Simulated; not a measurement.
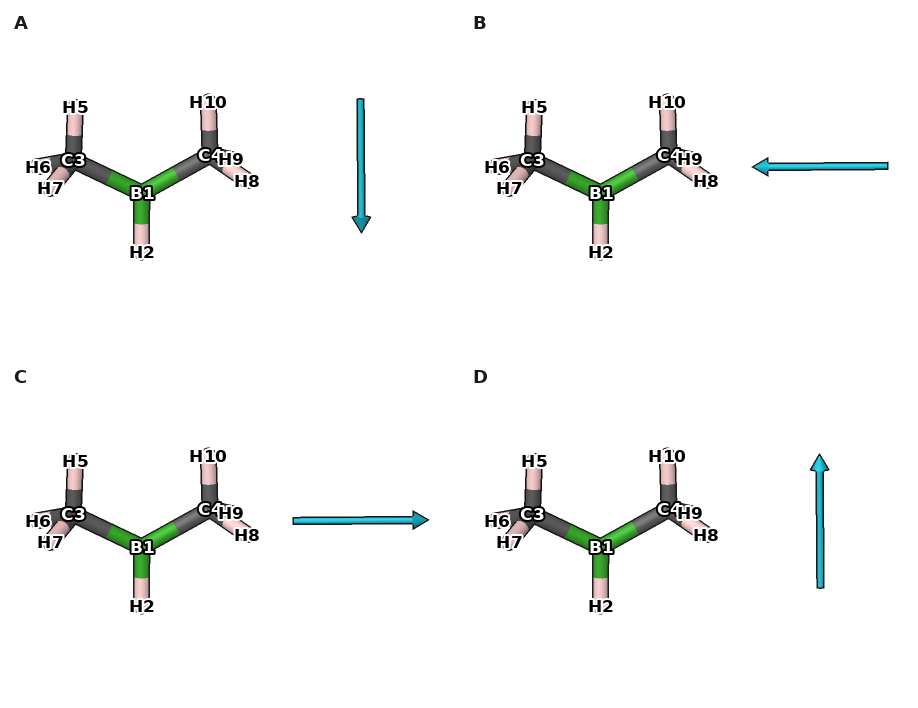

The same molecule four times, each with an arrow. The computed geometry is a stationary point of PBE0-D4/def2-TZVP, a saddle point of order 1. Properties computed with RKS PBE0-D4/def2-TZVP.

**Which arrow points along the dipole moment, from the negative to the positive end?**

D. The dipole moment is 0.36 D; it points from the side of H2 to the side of H5, H10 (the outermost atoms at the two ends).

Cost: the PBE0-D4/def2-TZVP vibrational analysis behind this (10 atoms in its input) took 35 s of wall time on 4 threads of Arm Neoverse V2. The host was shared, so the time is rough. The program was a development build.
